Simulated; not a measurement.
# H2Cl2: single-point calculation

H2Cl2, SMILES Cl.Cl, computed with PBE0/6-31G*, RKS, dispersion D3(BJ).

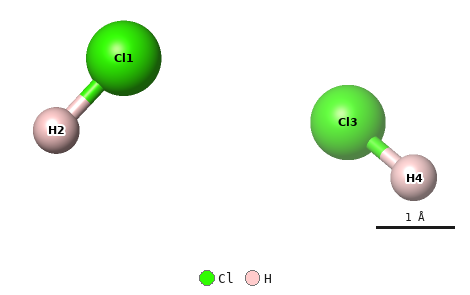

Fig. 1: The structure (ball-and-stick view, seen at an oblique angle; atoms are numbered from 1 in the order of the input). Bond lengths as drawn: Cl–H 1.28 Å.

### Input
```yaml
crystal:
  periodic: [false, false, false]
  atoms:
    - {symbol: Cl, position_ang: [-0.946630, 1.586540, 0.704250]}
    - {symbol: H, position_ang: [-1.981750, 1.736520, -0.028270]}
    - {symbol: Cl, position_ang: [1.375270, -0.765700, -0.380870]}
    - {symbol: H, position_ang: [1.048620, -1.984890, -0.178660]}
basis:
  gaussian: {orbitals: "6-31G*"}
hamiltonian: {xc: pbe0, dispersion: d3bj}
```

Machine: 1 thread of Intel Xeon @ 2.50GHz (Skylake/Cascade Lake), 189 GiB of memory available, shared host.

Launch command:
```bash
dft run input.yaml --threads 1 --pin off --max-ram 2610MiB --events-out events.jsonl --progress --plain --runs-dir runs
```

### The program's output
```
Functional definition: PBE0
  name "PBE0"
  parameter a = 0.25
  parameter kappa = 0.804
  parameter beta = 0.06672455060314922
  exchange = (1 - a)*pbe_x(kappa = kappa, mu = beta*pi^2/3) + a*exact_x
  correlation = pbe_c(beta = beta)
395 factors; integrals over basis functions are off by at most 8.7e-4 eV
mean field evaluation 1: about -25067.8838 eV, gradient 1.3e1 eV
mean field evaluation 2: about -25068.0647 eV, gradient 1.2e1 eV
mean field evaluation 4: about -25068.4306 eV, gradient 2.8e-1 eV
mean field evaluation 8: about -25068.4827 eV, gradient 1.5e-3 eV
mean field -25068.48272186 eV, -921.2497480004 hartree, gradient 3.7e-5 eV, S^2 0.000000; 0 other end points of the search recorded, 0 dependent functions left out
reference -25068.48273881 eV, -921.2497486234 hartree; 18, 18 occupied and 24, 24 virtual orbitals, 395 factors
Total energy: -25068.51932869 eV, -921.2510932768 hartree
```

### Results in brief

| quantity | value |
| --- | --- |
| outcome | converged |
| total energy | −921.251093 hartree |
| SCF energy | −921.249749 hartree |
| dispersion energy | −0.001345 hartree |
| basis functions | 42 |
| SCF solution under orbital rotations | stable |
| wall time | 1.5 s |
| peak memory | 0.09 GiB |
